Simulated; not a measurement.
Method: scalar-relativistic Kohn-Sham, PBE, spin-polarised, spherical densities, point nucleus; computed with the in-house radial solver. The occupation of the 7s shell is varied from Og⁺ ([Rn] 5f14 6d10 7s1 7p6 (high spin)) to Og ([Rn] 5f14 6d10 7s2 7p6), with spherical fractional occupations. Wanted, and plotted below: the total energy less the straight line between the end points.

The curve is convex (below the straight line), with the largest deviation among the points computed, −1.20 eV, at 0.5. The end points differ by 33.3 eV, the energy to take the electron out. Convexity is the delocalisation error: fractional charges are too low in energy. The shell lies under occupied ones, so the straight line is a guide here rather than an exact condition.

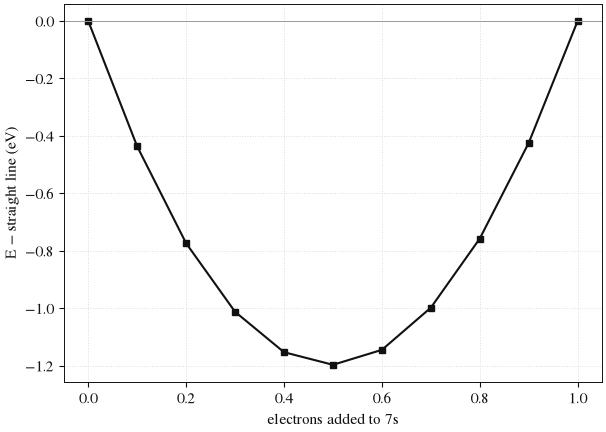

Time and hardware: 11 timed runs behind this needed 0.53 to 0.57 s of wall time each (median 0.55 s), on one thread (processor not recorded).
